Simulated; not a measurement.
# Si2As4W (MoSi2N4-type monolayer): band gap by G0W0 on LDA, part 2 of 2

Wanted: the fundamental gap of Si2As4W (MoSi2N4-type monolayer) with a many-body correction, and what it costs.

LDA, then G0W0 on it, plane waves, PAW. Known limits of the many-body steps: not at the basis limit; coarse mesh for a sheet; no spin-orbit coupling.

So far. Step 3 (The LDA band structure): The gap is direct, at (0.333, 0.333, 0.000).

### 4. One-shot GW

G0W0 replaces the xc potential by the self-energy, built once from these orbitals. Only a window of levels is corrected, while the sums run over the empty bands that the input names. This step takes PAW set soft_1 files.

This step: G0W0 on LDA, plane waves, PAW; PAW set soft_1.

input.yaml reads:

```yaml
crystal:
  lattice:
    - [3.5515699494, 0.0, 0.0]
    - [-1.7757849747, 3.0757497995, 0.0]
    - [0.0, 0.0, 42.8]
  atoms:
    - { symbol: W, position: [0.0, 0.0, 0.5] }
    - { symbol: As, position: [0.3333333333, 0.6666666667, 0.5345136757] }
    - { symbol: As, position: [0.3333333333, 0.6666666667, 0.4654863243] }
    - { symbol: Si, position: [0.3333333333, 0.6666666667, 0.5886517272] }
    - { symbol: Si, position: [0.3333333333, 0.6666666667, 0.4113482728] }
    - { symbol: As, position: [0.6666666667, 0.3333333333, 0.6143724848] }
    - { symbol: As, position: [0.6666666667, 0.3333333333, 0.3856275152] }
  periodic: [true, true, false]
kpoints:
  mp_grid: { grid: [6, 6, 1] }
hamiltonian:
  xc: lda
  pseudopotentials: { kind: paw, paw: { folder: soft_1 }, xc_functional: pbe }
scf:
  occupations: { method: fixed }
  convergence: { dr2_threshold: 1.0e-10 }
gw:
  n_empty_bands: 556
  ecut_chi: 65.0
  qp_bands: [v2, c2]
  qp_kpoints: band_edges
  screening: { model: contour_deformation }
```

Started as:

```bash
> dft run input.yaml --threads 4 --pin off --max-ram 17510MiB --backend cpu --events-out ev --progress --plain --runs-dir out
```

Numbers of over 12 decimals in the logs are rounded to 6 here.

What it wrote:

```text
[...]
Crystal: 7 atoms, lattice volume = 467.536 Å³
Basis set: ecut = 420 eV, 9017 PW (Γ)
Bands: 50, of which v1, the nominal top of the filled ones, is band 41 counted from 1 (40 counted from 0)
Symmetry: 12 space group operations
[...]
k-points: 7 of 36 (time reversal used)
[...]
SCF iter   1: F=—  HF=-30443.663351 eV  |F-HF|=—  |Δ(HF+E_count)|=         —  Δρ=2.18e-2  dr2=3.63e0  ethr=3.10e-3  ⟨swp⟩=6.9  Hψ=1578  notcnv=0  defer=44
[...]
SCF iter  14: F=-30442.722323 eV  HF=-30442.722323 eV  |F-HF|=9.46e-11  |Δ(HF+E_count)|=  1.46e-10  Δρ=3.64e-8  dr2=8.38e-12  ethr=1.00e-12  ⟨swp⟩=21.3  Hψ=1951  notcnv=0
SCF 1 converged in 14 iterations: F = -30442.722323 eV  dr2 = 8.38e-12
[...]
G₀W₀ screening: q 1/7
[... further progress lines ...]
SCF converged after 14 iterations
Free energy (F): -30442.722323 eV
[...]
Internal energy: -30442.722323 eV  (E = F + TS)
E sigma→0 (E₀):  -30442.722323 eV
Fermi energy:    -4.876832 eV
[...]
--- Band table (eV; the first three rows and the last of 7) ---
  k-point 0: bands = [... 37 lower, -5.7090, -5.6633, -5.6633, -5.2572, -2.4184, -2.4068, -2.1870, -2.1870, ... 5 higher]
  k-point 1: bands = [... 37 lower, -6.3580, -6.2437, -6.0928, -5.4420, -3.0922, -2.9519, -2.1151, -2.1073, ... 5 higher]
  k-point 2: bands = [... 37 lower, -7.0174, -6.4209, -6.3114, -5.9967, -3.6849, -3.4970, -3.3407, -2.8683, ... 5 higher]
  k-point 6: bands = [... 37 lower, -7.1692, -6.9762, -6.9061, -4.8768, -4.3741, -3.8122, -2.9281, -2.7026, ... 5 higher]
  ° read free of the cell's end (the report's vacuum.weakly_bound_levels)
--- G₀W₀: contour deformation, 8 samples at zero and on the imaginary axis and 2 off it, 36 q-points, 556 empty bands' worth ---
  eigenvalues of the whole cell's RPA ε∞ on this k-mesh (on a slab, of 1 + 4πα/V) = 1.2705, 10.1725, 10.1725; static W/v taken at q = 0 is 0.248800
  gw.qp_kpoints: band_edges: 6 of 7 stored k-points solved, in 1 pass; an edge of the gap read off the rows below is read off those points alone
    valence top: of the k-points left out ik 4 came nearest to being solved in a further pass, in band 41 (counted from 1, as in the quasiparticle table): it holds the edge there only if its correction is more favourable than any solved in that band by at least 0.956 eV; those differ by 0.215 eV
    conduction bottom: of the k-points left out ik 4 came nearest to being solved in a further pass, in band 42 (counted from 1, as in the quasiparticle table): it holds the edge there only if its correction is more favourable than any solved in that band by at least 1.022 eV; those differ by 0.628 eV
  `?` marks the rows in doubt; gw_qp.tsv's column doubts and the gw_qp event give each row's grounds
    ik  band        ε_KS         Σx   Σc(E_QP)       V_xc       Z   E_QP_lin       E_QP  E_QP is
     0    40     -5.6633   -16.8432     1.2431   -15.6087  0.6843    -5.6547    -5.6546  root
     0    41     -5.2572   -17.0822     0.8289   -16.4303  0.6732    -5.0841    -5.0802  root
     0    42     -2.4184    -9.9421    -4.0747   -15.0458  0.6870    -1.6265    -1.3894  root ?
     0    43     -2.4068   -10.1912    -4.0699   -15.2989  0.6850    -1.6043    -1.3691  root ?
     1    40     -6.0928   -16.1563     1.4423   -14.7061  0.6941    -6.1007    -6.1007  root
     1    41     -5.4420   -17.6420     0.9416   -16.8934  0.6682    -5.2536    -5.2490  root
     1    42     -3.0922    -9.5742    -3.8834   -13.8636  0.6837    -2.6304    -2.6863  root
     1    43     -2.9519    -9.9669    -4.0490   -14.4639  0.6857    -2.4133    -2.5039  root ?
     2    40     -6.3114   -18.3527     1.5713   -16.9575  0.6589    -6.1398    -6.1352  root
     2    41     -5.9967   -17.1109     1.0781   -16.1932  0.6547    -5.8403    -5.8364  root
     2    42     -3.6849   -10.5608    -3.8135   -14.8126  0.6841    -3.1716    -3.2466  root ?
     2    43     -3.4970    -8.4512    -3.9262   -12.7848  0.6909    -3.0237    -3.0897  root
     3    40     -6.0458   -16.7917     1.0673   -15.8487  0.6588    -5.9237    -5.9215  root
     3    41     -5.7373   -17.4792     1.3807   -16.2335  0.6812    -5.6048    -5.6023  root
     3    42     -3.6437    -8.9970    -3.6951   -13.0933  0.6928    -3.1891    -3.2425  root
     3    43     -3.6212    -7.9713    -3.9518   -12.3094  0.6939    -3.1865    -3.2348  root
     5    40     -6.5239   -15.9441     1.6615   -14.2215  0.6769    -6.5856    -6.5850  root
     5    41     -5.5240   -17.9466     0.6837   -17.5344  0.6651    -5.2606    -5.2525  root
     5    42     -3.9001   -13.1840    -3.5936   -17.2414  0.6740    -3.3394    -3.4363  root ?
     5    43     -3.2964   -13.8767    -3.9837   -18.7739  0.6354    -2.6853    -2.3829  root ?
     6    40     -6.9061   -15.4489     1.7228   -13.5854  0.6659    -7.0501    -7.0468  root
     6    41     -4.8768   -18.2790     0.0785   -18.5508  0.6708    -4.5381    -4.5265  root
     6    42     -4.3741   -14.8146    -3.3414   -18.6148  0.6671    -3.7988    -3.9153  root ?
     6    43     -3.8122   -11.9340    -3.9285   -16.3405  0.6819    -3.2178    -3.3343  root ?
```

Run time: 16 min. Hardware: 4 threads of Arm Neoverse V1, shared host; peak memory 7.2 GiB.

Numbers from this step:

```yaml
bands_summed: 597
plane_waves_in_the_screening_matrix: 579
q_points_in_the_mesh: 36
g0w0_gap_on_the_mesh: 0.6112 eV
k_of_the_valence_top: 0.3333, 0.3333, 0
k_of_the_conduction_bottom: 0.3333, 0.3333, 0
starting_gap_on_the_mesh: 0.5027 eV
z_at_the_valence_top: 0.6708
z_at_the_conduction_bottom: 0.6671
least_direct_g0w0_gap_on_the_computed_points: 0.6112 eV
```

The gap on the mesh goes from 0.50 eV to 0.61 eV, a correction of +0.11 eV. The program marks an edge row as in doubt. Between the two edge states, bare exchange in place of the xc potential would open the gap by 3.53 eV, and correlation takes back 3.42 eV.

Limits: finite bands, cutoff and mesh; coarse mesh for a sheet; no spin-orbit coupling. v1 is the top filled band, c1 the lowest empty one. Levels before and after the correction, in eV, zero at the valence-band top of each column:

|  | conduction bottom | valence top |
| --- | --- | --- |
| Kohn-Sham | 0.50 | 0.00 |
| G0W0 | 0.61 | 0.00 |

|  | level | occupation | energy (eV) |
| --- | --- | --- | --- |
| Kohn-Sham | (0.333 0.333 0) v2 | 2 | -2.029 |
| Kohn-Sham | (0.333 0.333 0) v1 | 2 | 0.000 |
| Kohn-Sham | (0.333 0.333 0) c1 | 0 | 0.503 |
| Kohn-Sham | (0.333 0.333 0) c2 | 0 | 1.065 |
| G0W0 | (0.333 0.333 0) v2 | 2 | -2.520 |
| G0W0 | (0.333 0.333 0) v1 | 2 | 0.000 |
| G0W0 | (0.333 0.333 0) c1 | 0 | 0.611 |
| G0W0 | (0.333 0.333 0) c2 | 0 | 1.192 |

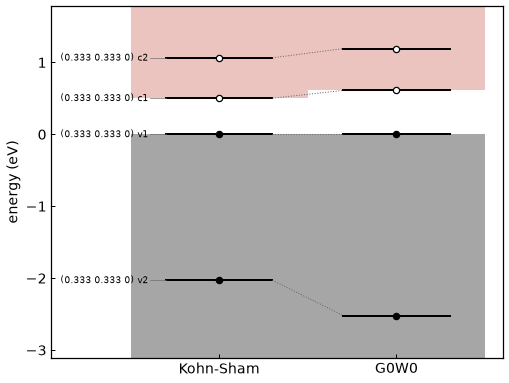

Levels before and after the correction. Shaded: valence and conduction bands. Filled marks are occupied levels, open marks empty ones.

How the two edges are built up, in eV (the quasiparticle level is the starting level plus Σx plus Σc less Vxc):

| run | edge | start | Σx | Σc | Vxc | Z | QP |
| --- | --- | --- | --- | --- | --- | --- | --- |
| G0W0 | valence top | -4.88 | -18.28 | 0.08 | -18.55 | 0.67 | -4.53 |
| G0W0 | conduction bottom | -4.37 | -14.81 | -3.34 | -18.61 | 0.67 | -3.92 |

### 5. What spin-orbit coupling does to the gap

Spin-orbit coupling can split or shift the edges; a non-collinear run measures by how much.

This step: DFT, LDA with spin-orbit coupling, plane waves, PAW; PAW set soft_1.

Edit input.yaml of step 4 so:

```diff
@@ -15,14 +15,22 @@
 kpoints:
-  mp_grid: { grid: [6, 6, 1] }
+  mp_grid: { grid: [9, 9, 1] }
+  band_path:
+    path:
+      - [0, 0, 0]
+      - [0.5, 0, 0]
+      - [0.3333333333333, 0.3333333333333, 0]
+      - [0, 0, 0]
+    npoints: 10
 hamiltonian:
   xc: lda
-  pseudopotentials: { kind: paw, paw: { folder: soft_1 }, xc_functional: pbe }
+  pseudopotentials: { kind: paw_fr, paw: { folder: soft_1 }, xc_functional: pbe }
 scf:
-  occupations: { method: fixed }
-  convergence: { dr2_threshold: 1.0e-10 }
-gw:
-  n_empty_bands: 556
-  ecut_chi: 65.0
-  qp_bands: [v2, c2]
-  qp_kpoints: band_edges
-  screening: { model: contour_deformation }
+  occupations: { method: fermi_dirac, width: 0.02 }
+  n_extra_bands: 12
+magnetization:
+  noncollinear: true
+  spin_orbit: true
+output:
+  eigenvalues: true
+  forces: true
+  stress: true
```

What it wrote:

```text
[...]
non-collinear run that drives no moment, with spin-orbit: no starting moment large enough to seed its density (crystal.atoms[].spin), no starting occupations that ask for one, no magnetisation constraint and no magnetic field, so the semilocal B_xc is pinned to zero
Crystal: 7 atoms, lattice volume = 467.536 Å³
Basis set: ecut = 420 eV, 9017 PW (Γ)
Bands: 94, of which v1, the nominal top of the filled ones, is band 82 counted from 1 (81 counted from 0)
Symmetry: 12 space group operations + 12 with time reversal
[...]
k-points: 12 of 81 (time reversal used)
Projection manifold: j_resolved (fully-relativistic pseudo-atomic orbitals)
[...]
SCF iter   1: F=—  HF=-30467.823900 eV  |F-HF|=—  |Δ(HF+E_count)|=         —  Δρ=2.20e-2  dr2=3.61e0  dr2_m=0.00e0 (ungated)  ethr=3.10e-3  |M|=0.00e0 ∫|m|=0.00e0 μB  |m|>n=0.0e0 m-floor=0.0e0 τ_xc=0.0e0  β_m=1.00  ⟨swp⟩=11.8  Hψ=7087  notcnv=0
[...]
spin=Noncollinear: LDOS preconditioning applied to the charge; magnetization (m_x, m_y, m_z) channels mix plain (no charge-response kernel on spin).
SCF iter   2: F=—  HF=-30470.521411 eV  |F-HF|=—  |Δ(HF+E_count)|=    2.70e0  Δρ=2.72e-2  dr2=6.84e1  dr2_m=0.00e0 (ungated)  ethr=3.10e-3  |M|=0.00e0 ∫|m|=0.00e0 μB  |m|>n=0.0e0 m-floor=0.0e0 τ_xc=0.0e0  β_m=0.37  ⟨swp⟩=6.5  Hψ=3098  notcnv=0  defer=77  recentre
[...]
SCF iter  11: F=-30466.864229 eV  HF=-30466.864229 eV  |F-HF|=1.84e-8  |Δ(HF+E_count)|=   2.08e-8  Δρ=9.19e-7  dr2=1.98e-8  dr2_m=0.00e0 (ungated)  ethr=1.22e-10  |M|=0.00e0 ∫|m|=0.00e0 μB  |m|>n=0.0e0 m-floor=0.0e0 τ_xc=0.0e0  ⟨swp⟩=4.3  Hψ=3612  notcnv=0
SCF 1 converged in 11 iterations: F = -30466.864229 eV  dr2 = 1.98e-8
[...]
SCF converged after 11 iterations
Magnetization: |M| = 0.0000 μB,  M = (+0.0000, +0.0000, +0.0000) μB
Absolute magnetization: 0.0000 μB (∫|m|)
  site 0: m = (+0.0000, +0.0000, +0.0000) μB, |m| = 0.0000 μB  (R = 1.04 Å)
  site 1: m = (+0.0000, +0.0000, +0.0000) μB, |m| = 0.0000 μB  (R = 0.96 Å)
  site 2: m = (+0.0000, +0.0000, +0.0000) μB, |m| = 0.0000 μB  (R = 0.96 Å)
  site 3: m = (+0.0000, +0.0000, +0.0000) μB, |m| = 0.0000 μB  (R = 0.96 Å)
  site 4: m = (+0.0000, +0.0000, +0.0000) μB, |m| = 0.0000 μB  (R = 0.96 Å)
  site 5: m = (+0.0000, +0.0000, +0.0000) μB, |m| = 0.0000 μB  (R = 0.96 Å)
  site 6: m = (+0.0000, +0.0000, +0.0000) μB, |m| = 0.0000 μB  (R = 0.96 Å)
Free energy (F): -30466.864229 eV
[...]
Internal energy: -30466.864204 eV  (E = F + TS)
E sigma→0 (E₀):  -30466.864216 eV
Entropy (-TS):   -0.000025 eV (-0.004 meV/atom)
Fermi energy:    -4.519762 eV
[...]
--- Forces (eV/Å), atoms counted from 1 ---
  atom   1  W      0.00000000     0.00000000     0.00000000
  atom   2  As    -0.00000000    -0.00000000    -0.00501608
  atom   3  As     0.00000000    -0.00000000     0.00501608
  atom   4  Si     0.00000000     0.00000000    -0.01497152
  atom   5  Si     0.00000000     0.00000000     0.01497152
  atom   6  As     0.00000000     0.00000000     0.02521027
  atom   7  As     0.00000000     0.00000000    -0.02521027
  max |Σ_I F_I| component: 9.41e-17 eV/Å
--- 2D stress c σ (N/m, compression-positive) ---
       -0.150529       0.000000       0.000000
        0.000000      -0.150529       0.000000
        0.000000       0.000000       0.000000
  P = ½ c Tr σ = -0.1505 N/m
--- Band table (eV; the first three rows and the last of 12) ---
  k-point 0: bands = [... 78 lower, -5.5657, -5.5657, -5.1907, -5.1907, -2.4268, -2.4268, -2.4234, -2.4234, ... 8 higher]
  k-point 1: bands = [... 78 lower, -5.9244, -5.9244, -5.2504, -5.2504, -2.7850, -2.7850, -2.6848, -2.6848, ... 8 higher]
  k-point 2: bands = [... 78 lower, -6.2262, -6.2262, -5.6326, -5.6326, -3.3150, -3.3150, -3.1201, -3.1201, ... 8 higher]
  k-point 11: bands = [... 78 lower, -6.9080, -6.9077, -5.1311, -4.6321, -4.4018, -4.3794, -3.9587, -3.6953, ... 8 higher]
```

Run time: 3.3 min. Hardware: 4 threads; peak memory 3.5 GiB.

Numbers from this step:

- filled bands: 82
- gap: 0.2303 eV
- valence top at: K
- conduction bottom at: K
- least direct gap: 0.2303 eV
- cell height: 42.80 Å
- thickness between outer atoms: 9.790 Å
- ionisation potential (top face): 4.632 eV
- electron affinity (top face): 4.402 eV

The gap stands −0.27 eV against LDA.

With spin-orbit coupling the LDA gap goes from 0.503 eV to 0.230 eV, a change of −0.272 eV, read at the same corners and edge points and on the mesh. Added to the G0W0 gap, 0.611 eV, it gives 0.339 eV.

### 6. Summary of results

```yaml
lda_gap: 0.50 eV, direct
g0w0_gap_on_the_mesh: 0.61 eV, from k = (0.333, 0.333, 0.000) to k = (0.333, 0.333, 0.000)
with_the_spin_orbit_change: 0.34 eV
gw_settings: 6×6×1 mesh, 556 empty bands, screening to 65 eV, PAW set soft_1 files
known_limits: not at the basis limit; coarse mesh for a sheet
```

The correction moves the gap on the mesh from 0.50 eV to 0.61 eV (+0.11 eV): the valence edge shifts by +0.35 eV and the conduction edge by +0.46 eV on the run's own scale; in a sheet such absolute shifts are far from their band limit. Z is 0.67 and 0.67 at the edges. The GW step took 16 min, about 63 times the 15 s of the LDA step. Bands and cutoff are finite, so the gap is not at the basis limit. The miss can reach some tenths of an eV and take either sign; the mesh is an error of its own. The mesh in the plane is coarse for a sheet; gap and any exciton binding can still move on denser ones. The program marks a band-edge row as in doubt, so the gap is less sure than its digits.

[Paths, hosts, dates, memory and timing lines, banners, echoed tables and standing remarks are left out of the program output.]

[Logs are printed without paths, hosts, clocks, repeated set-up lines and the standing remarks that a program may print on its own settings, such as how far it seeks lower states.]

[Runs of the session that timed out or met a known fault of the program may be left out.]

[Cells called generated may have been cut or substituted from an entry of the Crystallography Open Database or the Materials Project.]

[Hosts, paths, dates, database ids (printed as entryN), source tags and the programs' standing remarks are cut or masked in the printed files.]
